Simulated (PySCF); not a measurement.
**C₆H₅NO₂: NMR shifts at several levels of theory**

How much do the NMR shifts of C₆H₅NO₂ (`O=C([O-])c1ccc[nH+]c1`) depend on the level of theory, and what does each level cost?

Programs: PySCF 2.14.0, with density-fitted response routines of our own. Each step states its level of theory. These are calculated values for one molecule in the gas phase, unless marked as measured. Atoms are numbered from 0 throughout.

### 1 The starting structure

14 atoms, charge 0, multiplicity 1; geometry from: GFN2-xTB.

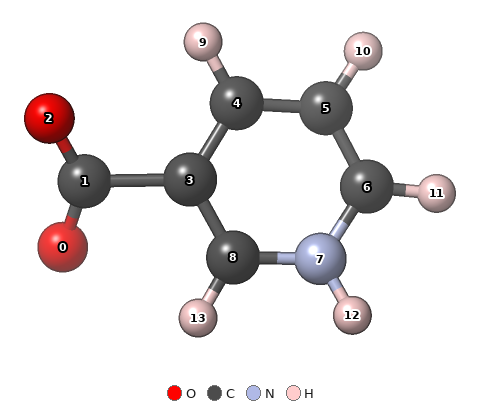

The starting geometry (oxygen red, carbon dark grey, nitrogen light blue, hydrogen pink), atoms numbered.

### 2 Optimising the geometry at PBE0-D3(BJ)/def2-SVP

The job: settings as JSON, then the geometry in Å.

```
{"job": {"xc": "PBE0", "basis": "def2-SVP", "d3": "d3bj", "grid": 1, "kind": "geom"}, "charge": 0, "multiplicity": 1}
O      2.096130     0.396580    -1.201640
C      1.762500    -0.407970    -0.344990
O      2.247600    -1.367730     0.208350
C      0.226950    -0.081910     0.091930
C     -0.687590    -1.094820     0.349080
C     -2.048570    -0.780690     0.390950
C     -2.421550     0.540730     0.414200
N     -1.495760     1.510780     0.259220
C     -0.211740     1.214420    -0.014230
H     -0.328240    -2.101330     0.496610
H     -2.798870    -1.550020     0.480330
H     -3.440450     0.855600     0.576460
H     -1.783150     2.480460     0.339810
H      0.463030     2.007990    -0.297340
```

The program printed:

```text
step   0  E = -436.00776496  max force = 0.027111
step   1  E = -436.01065132  max force = 0.018372
step   2  E = -436.01117431  max force = 0.022932
step   3  E = -436.01368557  max force = 0.006554
step   4  E = -436.01387316  max force = 0.006382
step   5  E = -436.01448943  max force = 0.003738
step   6  E = -436.01445375  max force = 0.004838
step   7  E = -436.01473400  max force = 0.001591
step   8  E = -436.01482648  max force = 0.001041
step   9  E = -436.01491892  max force = 0.001820
step  10  E = -436.01498087  max force = 0.001832
step  11  E = -436.01499580  max force = 0.001264
step  12  E = -436.01500326  max force = 0.000262
optimisation converged
```

Wall time 69 s (8 threads of Intel Xeon Platinum 8375C at 2.90GHz (Ice Lake), shared host).

Step by step:

| step | energy from step 0 (eV) | largest force component (eV/Å) |
| --- | --- | --- |
| 0 | 0.0000 | 1.3941 |
| 1 | -0.0785 | 0.9447 |
| 2 | -0.0928 | 1.1792 |
| 3 | -0.1611 | 0.3370 |
| 4 | -0.1662 | 0.3282 |
| 5 | -0.1830 | 0.1922 |
| 6 | -0.1820 | 0.2488 |
| 7 | -0.1896 | 0.0818 |
| 8 | -0.1922 | 0.0535 |
| 9 | -0.1947 | 0.0936 |
| 10 | -0.1964 | 0.0942 |
| 11 | -0.1968 | 0.0650 |
| 12 | -0.1970 | 0.0135 |

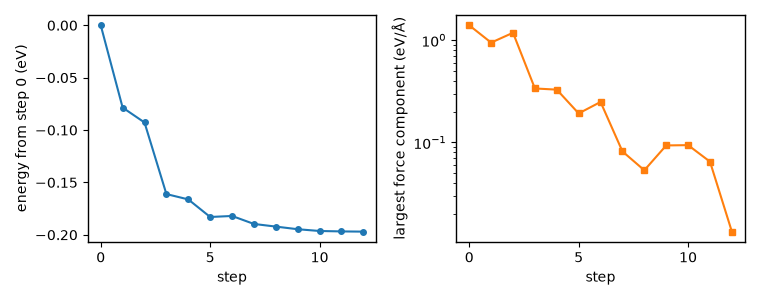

Energy and force, step by step.

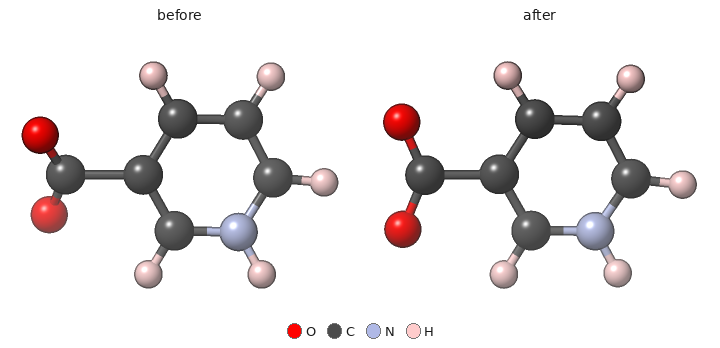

The geometry before (left) and after (right).

Distances of close pairs at the start and the end, largest changes first:

```csv
bond,before (Å),after (Å),change (Å)
C1–C3,1.629,1.559,-0.071
C1–O2,1.209,1.233,+0.023
C4–H9,1.079,1.095,+0.016
O0–C1,1.222,1.238,+0.016
C8–H13,1.079,1.094,+0.015
C5–H10,1.078,1.091,+0.013
C6–H11,1.079,1.090,+0.012
C3–C8,1.373,1.383,+0.011
```

The end geometry stands in the next job.

```csv
at the end point,value
point group (found at 0.08 Å tolerance),Cs
"rotational constants (GHz, main isotopes)","3.903, 1.263, 0.954"
dipole moment (D),13.27
```

### 3 NMR shieldings: PBE0/pcSseg-2

The job: settings as JSON, then the geometry in Å.

```
{"job": {"kind": "nmr", "xc": "PBE0", "basis": "pcSseg-2", "pop": false}, "charge": 0, "multiplicity": 1}
O      2.377231     0.627862    -0.535345
C      1.727122    -0.399256    -0.300912
O      2.004877    -1.598253    -0.228884
C      0.221243    -0.100865    -0.030645
C     -0.692637    -1.095505     0.308527
C     -2.029760    -0.767939     0.562055
C     -2.426870     0.550685     0.459908
N     -1.517914     1.490272     0.122762
C     -0.225615     1.205520    -0.115782
H     -0.298238    -2.115882     0.360722
H     -2.766679    -1.525238     0.835563
H     -3.446808     0.893467     0.636157
H     -1.826064     2.457064     0.050198
H      0.480402     2.000158    -0.375583
```

With the program's defaults for keys left out, this is: GIAO PBE0/pcSseg-2 NMR shielding, non-relativistic, gas phase.

The program printed:

```text
coarse grid: 12856 points
cycle   1  E = -436.2197938266  dE =  1.926e+00  |g| = 1.125e+00  |ddm| = 2.872e+00
cycle   2  E = -427.5785658848  dE =  8.641e+00  |g| = 4.036e+00  |ddm| = 9.823e+00
cycle   3  E = -436.2928315726  dE = -8.714e+00  |g| = 8.019e-01  |ddm| = 9.671e+00
cycle   4  E = -436.4603188011  dE = -1.675e-01  |g| = 3.443e-01  |ddm| = 7.562e-01
cycle   5  E = -436.4778244461  dE = -1.751e-02  |g| = 2.169e-01  |ddm| = 5.948e-01
cycle   6  E = -436.4897977769  dE = -1.197e-02  |g| = 5.355e-02  |ddm| = 2.462e-01
cycle   7  E = -436.4904957356  dE = -6.980e-04  |g| = 1.483e-02  |ddm| = 4.764e-02
cycle   8  E = -436.4905379484  dE = -4.221e-05  |g| = 6.611e-03  |ddm| = 1.651e-02
cycle   9  E = -436.4905483538  dE = -1.041e-05  |g| = 1.677e-03  |ddm| = 5.692e-03
cycle  10  E = -436.4905488842  dE = -5.303e-07  |g| = 8.479e-04  |ddm| = 2.112e-03
final grid: 127520 points
cycle  11  E = -436.4872477036  dE = -8.650e-05  |g| = 1.081e-02  |ddm| = 6.634e-02
cycle  12  E = -436.4872114670  dE =  3.624e-05  |g| = 1.751e-02  |ddm| = 2.252e-02
cycle  13  E = -436.4872706646  dE = -5.920e-05  |g| = 1.634e-03  |ddm| = 1.637e-02
cycle  14  E = -436.4872711542  dE = -4.896e-07  |g| = 6.209e-04  |ddm| = 2.110e-03
cycle  15  E = -436.4872712205  dE = -6.628e-08  |g| = 3.279e-04  |ddm| = 9.161e-04
cycle  16  E = -436.4872712409  dE = -2.045e-08  |g| = 8.163e-05  |ddm| = 3.921e-04
cycle  17  E = -436.4872712421  dE = -1.181e-09  |g| = 3.065e-05  |ddm| = 1.175e-04
cycle  18  E = -436.4872712423  dE = -2.179e-10  |g| = 6.532e-06  |ddm| = 3.864e-05
converged SCF energy = -436.4872712423

GIAO shielding tensors (ppm)
atom      isotropic    diamagn.    paramagn.     s11        s22        s33       span
  0 O      -15.408     401.468    -416.876   -248.419    -82.985    285.179    533.598
  1 C       24.035     246.034    -221.999    -85.296     60.039     97.361    182.657
  2 O      -19.488     401.221    -420.709   -267.022    -84.417    292.975    559.998
  3 C       22.537     255.533    -232.996    -80.291    -13.988    161.891    242.182
  4 C       24.164     255.787    -231.622    -87.461    -22.465    182.419    269.879
  5 C       50.459     254.863    -204.404    -60.465     35.398    176.443    236.908
  6 C       44.159     255.525    -211.366    -57.891     35.096    155.272    213.163
  7 N       61.174     319.162    -257.988    -84.100     56.439    211.183    295.283
  8 C       32.063     261.976    -229.912    -64.057      8.605    151.642    215.698
  9 H       21.102      32.101     -10.999     18.146     18.659     26.502      8.355
 10 H       23.401      28.654      -5.253     20.182     23.397     26.623      6.442
 11 H       23.423      27.057      -3.634     19.360     24.140     26.769      7.409
 12 H       21.475      28.605      -7.130     14.487     24.048     25.890     11.403
 13 H       21.085      32.489     -11.405     16.767     19.435     27.053     10.286
```

Wall time 57 s (8 threads of Intel Xeon Platinum 8375C at 2.90GHz (Ice Lake), shared host).

The references, computed at this level on geometries of the same kind, shield at (ppm): 1H TMS 31.25, 13C TMS 184.1, 15N NH3 261.7, 17O H2O 328.2. Their shielding less the atom's gives the shift. The references are single molecules in the gas phase, so shifts against H2O, NH3, PH3, H3PO4 or CFCl3 are not on the usual liquid scales and can be off by tens of ppm. Atoms listed in one row are averaged.

```
 atoms                                         environment  σ (ppm)  δ (ppm)
    C3                         substituted aromatic carbon     22.5    161.6
    C1                                  carboxylate carbon     24.0    160.1
    C4                                         aromatic CH     24.2    160.0
    C8                 aromatic CH next to a ring nitrogen     32.1    152.1
    C6                 aromatic CH next to a ring nitrogen     44.2    140.0
    C5                                         aromatic CH     50.5    133.7
   H13  hydrogen on an aromatic CH next to a ring nitrogen    21.09    10.16
    H9                          hydrogen on an aromatic CH    21.10    10.14
   H12                hydrogen on a cationic ring nitrogen    21.47     9.77
   H10                          hydrogen on an aromatic CH    23.40     7.84
   H11  hydrogen on an aromatic CH next to a ring nitrogen    23.42     7.82
O0, O2                                  carboxylate oxygen    -17.4    345.6
    N7                              cationic ring nitrogen     61.2    200.5
```

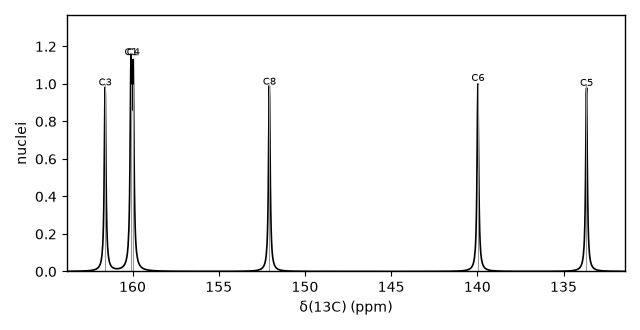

13C lines at the computed shifts, without couplings. Lines are broadened to a width of 0.11 ppm (Lorentzian).

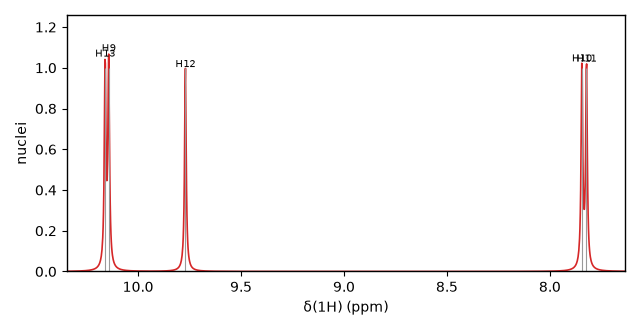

1H lines at the computed shifts, without couplings. Lines are broadened to a width of 0.01 ppm (Lorentzian).

Ring of atoms C3, C4, C5, C6, N7, C8: NICS(0) -8.3, NICS(1) -10.0, NICS(1)zz -27.3 ppm (means of both faces).

### 4 NMR shieldings: PBE/pcSseg-2

The job, as its differences from that of step 3:

```diff
@@ -1,2 +1,2 @@
-{"job": {"kind": "nmr", "xc": "PBE0", "basis": "pcSseg-2", "pop": false}, "charge": 0, "multiplicity": 1}
+{"job": {"kind": "nmr", "xc": "PBE", "basis": "pcSseg-2", "pop": false}, "charge": 0, "multiplicity": 1}
 O      2.377231     0.627862    -0.535345
```

Method: GIAO PBE/pcSseg-2 NMR shielding, non-relativistic, gas phase.

The program printed:

```text
coarse grid: 12856 points
cycle   1  E = -436.1662657612  dE =  1.674e+00  |g| = 1.239e+00  |ddm| = 2.884e+00
cycle   2  E = -426.3314647653  dE =  9.835e+00  |g| = 4.438e+00  |ddm| = 1.157e+01
cycle   3  E = -436.1666189496  dE = -9.835e+00  |g| = 1.030e+00  |ddm| = 1.130e+01
cycle   4  E = -436.4494081587  dE = -2.828e-01  |g| = 4.126e-01  |ddm| = 1.076e+00
cycle   5  E = -436.4427076948  dE =  6.700e-03  |g| = 4.200e-01  |ddm| = 8.246e-01
cycle   6  E = -436.4872014181  dE = -4.449e-02  |g| = 1.038e-01  |ddm| = 4.742e-01
cycle   7  E = -436.4894127815  dE = -2.211e-03  |g| = 7.071e-02  |ddm| = 1.517e-01
cycle   8  E = -436.4903360890  dE = -9.233e-04  |g| = 2.204e-02  |ddm| = 1.054e-01
cycle   9  E = -436.4904144250  dE = -7.834e-05  |g| = 1.005e-02  |ddm| = 3.261e-02
cycle  10  E = -436.4904383495  dE = -2.392e-05  |g| = 2.778e-03  |ddm| = 9.558e-03
cycle  11  E = -436.4904403483  dE = -1.999e-06  |g| = 1.410e-03  |ddm| = 4.490e-03
final grid: 127520 points
cycle  12  E = -436.4895957860  dE = -1.124e-04  |g| = 1.840e-02  |ddm| = 9.194e-02
cycle  13  E = -436.4891665645  dE =  4.292e-04  |g| = 4.734e-02  |ddm| = 6.199e-02
cycle  14  E = -436.4896608682  dE = -4.943e-04  |g| = 5.488e-03  |ddm| = 5.857e-02
cycle  15  E = -436.4896680835  dE = -7.215e-06  |g| = 1.183e-03  |ddm| = 1.152e-02
cycle  16  E = -436.4896682184  dE = -1.349e-07  |g| = 9.361e-04  |ddm| = 2.091e-03
cycle  17  E = -436.4896683917  dE = -1.732e-07  |g| = 2.585e-04  |ddm| = 1.196e-03
cycle  18  E = -436.4896684042  dE = -1.257e-08  |g| = 1.004e-04  |ddm| = 3.354e-04
cycle  19  E = -436.4896684064  dE = -2.229e-09  |g| = 5.055e-05  |ddm| = 1.112e-04
cycle  20  E = -436.4896684070  dE = -5.559e-10  |g| = 8.114e-06  |ddm| = 3.728e-05
converged SCF energy = -436.4896684070

GIAO shielding tensors (ppm)
atom      isotropic    diamagn.    paramagn.     s11        s22        s33       span
  0 O      -96.471     402.420    -498.891   -419.454   -153.505    283.547    703.001
  1 C       20.111     244.097    -223.986    -81.388     53.414     88.308    169.696
  2 O      -66.847     402.174    -469.020   -365.680   -127.002    292.141    657.821
  3 C       22.709     258.391    -235.682    -82.672     -6.185    156.985    239.657
  4 C       31.730     255.920    -224.190    -71.409     -9.821    176.419    247.827
  5 C       48.133     254.827    -206.694    -58.729     33.644    169.484    228.213
  6 C       43.765     255.457    -211.693    -57.164     38.622    149.836    206.999
  7 N       67.886     318.025    -250.139    -62.471     66.194    199.934    262.405
  8 C       35.424     262.290    -226.866    -56.061     17.478    144.855    200.917
  9 H       20.887      32.347     -11.461     17.888     18.827     25.946      8.058
 10 H       23.539      28.762      -5.223     20.509     23.516     26.593      6.084
 11 H       23.548      27.488      -3.940     19.881     23.914     26.849      6.968
 12 H       21.993      28.910      -6.917     14.872     24.233     26.874     12.002
 13 H       20.638      32.857     -12.219     17.159     17.671     27.083      9.924
```

It took 45 s on 8 threads of Intel Xeon Platinum 8375C at 2.90GHz (Ice Lake), shared host.

This run: δ C1 159.3, C3 156.7, C4 147.7, C8 144.0, H13 10.54, H9 10.29 ppm.

(Part 1 of 2 ends here.)
